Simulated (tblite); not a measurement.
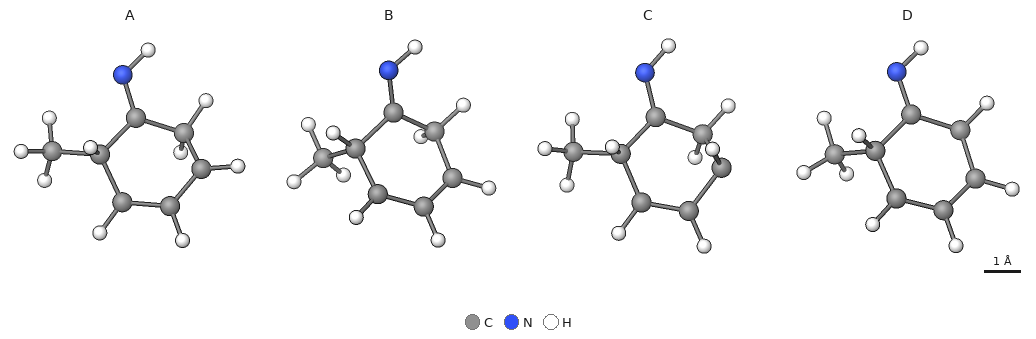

4 geometries from one relaxation of C₇H₁₀N (multiplicity 2), in shuffled order. Style: ball-and-stick. Shown from a free direction.

Computed with GFN2-xTB geometry optimisation, gas phase (tblite 0.8.0). 

### Put them in the order of the run, from the start to the converged end.

C, A, D, B. They are steps 0, 16, 50, 128, at +171.2 kJ/mol, +61.3 kJ/mol, +10.3 kJ/mol relative to the last. Over 128 geometry steps the energy falls by 171.2 kJ/mol. An H atom moves most after the best rigid fit: 2.32 Å. Largest moves by element: H 2.32 Å, C 0.73 Å, N 0.56 Å. Among the contacts that change: C–C 1.518 → 1.375 Å, C–C 1.539 → 1.489 Å, C–H 1.139 → 1.095 Å, C–H 1.121 → 1.078 Å. Bond angles that change, for instance: C–C–C 103.5° → 120.9°, C–C–H 106.3° → 121.1°, C–C–H 104.9° → 118.0°. Among other motions, torsion angles change about C–C by about 50°. The run took 0.89 s on 1 thread of Arm Neoverse V1, on a shared host.
